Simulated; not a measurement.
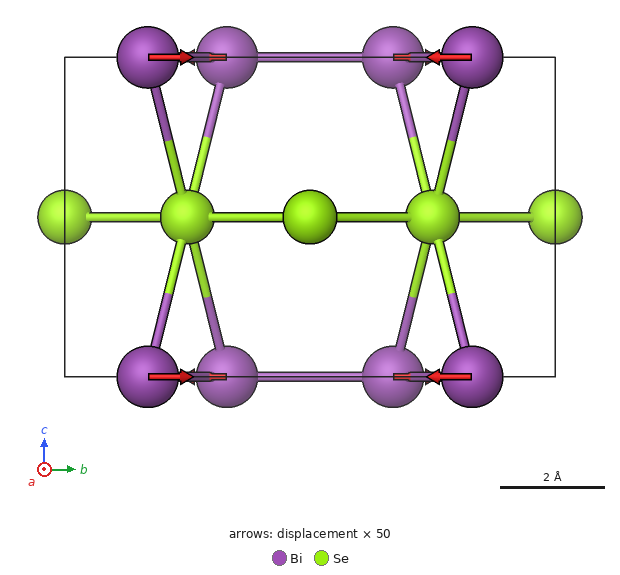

This is a relaxation of solid Bi$_{2}$Se$_{3}$ (a generated structure, set up in Cmmm) (coarse preliminary run). The starting structure is drawn; red arrows show the displacements (the part carried along by the change of the cell is left out), magnified 50 times.

The picture is a ball-and-stick view of the conventional cell (2 times the calculation's cell), seen along the a axis. Lengths and directions refer to the drawn axes.

Level of theory: DFT PBE, scalar-relativistic, plane waves, PAW.

The input:
```yaml
crystal:
  lattice:
    - [2.7009183058, -4.7250967589, 0.0]
    - [2.7009183058, 4.7250967589, 0.0]
    - [0.0, 0.0, 6.1560436637]
  atoms:
    - { symbol: Bi, position: [0.1692798571, 0.8307201429, 0.0] }
    - { symbol: Bi, position: [0.8307201429, 0.1692798571, 0.0] }
    - { symbol: Se, position: [0.0, 0.5, 0.5] }
    - { symbol: Se, position: [0.5, 0.0, 0.5] }
    - { symbol: Se, position: [0.5, 0.5, 0.5] }
basis:
  ecutwfc: 420
kpoints:
  mp_grid: { grid: [4, 4, 4] }
hamiltonian:
  xc: pbe
scf:
  occupations: { method: gaussian, width: 0.1 }
  lower_state_search: "off"
output:
  forces: true
  stress: true
  eigenvalues: true
relax:
  adjacent_minimum: "off"
  f_tol: 0.04
  max_steps: 70
  cell: { stress_tol: 0.4 }
```

Launched with:
```bash
dft run input.yaml --threads 1 --pin off --max-ram 2560MiB --backend cpu --events-out ev --progress --plain --runs-dir out
```

### Describe the change and its energy.

The energy falls by 7.3 meV per atom in 2 accepted moves (3 points after the start). The largest force component goes from 0.0056 to 0.013 eV/Å. Pressure: −0.03 GPa at the start and 0.04 GPa at the end. At 1 point the geometry stayed and the basis and grid were re-selected for the new cell (energy shift of 0.1 meV per atom at most each time). The largest moves relative to the cell, 0.018 Å, are those of Bi1 and Bi2. Bi2 goes along +b. Se stays in place. The volume changes by −1.7 %, with a 5.402 → 5.503 Å (+1.9 %), b 9.450 → 9.379 Å (−0.8 %), c 6.156 → 5.987 Å (−2.7 %). Among the contacts that change: Bi1–Se3 3.447 → 3.377 Å, Se3–Se4 2.701 → 2.752 Å, Bi1–Bi2 3.102 → 3.123 Å, Bi1–Bi2 (another image) 3.199 → 3.212 Å. Among the angles between lasting bonds that change: Bi2–Bi1–Bi2 121.1° → 123.5°. The space group stays Cmmm (No. 65).

The PBE cell relaxation behind this (5 atoms in its input) took 30 s on one thread of Intel Xeon Platinum 8488C (Sapphire Rapids), with a peak memory of 0.5 GiB. The host was shared with other jobs. The program was a development build.
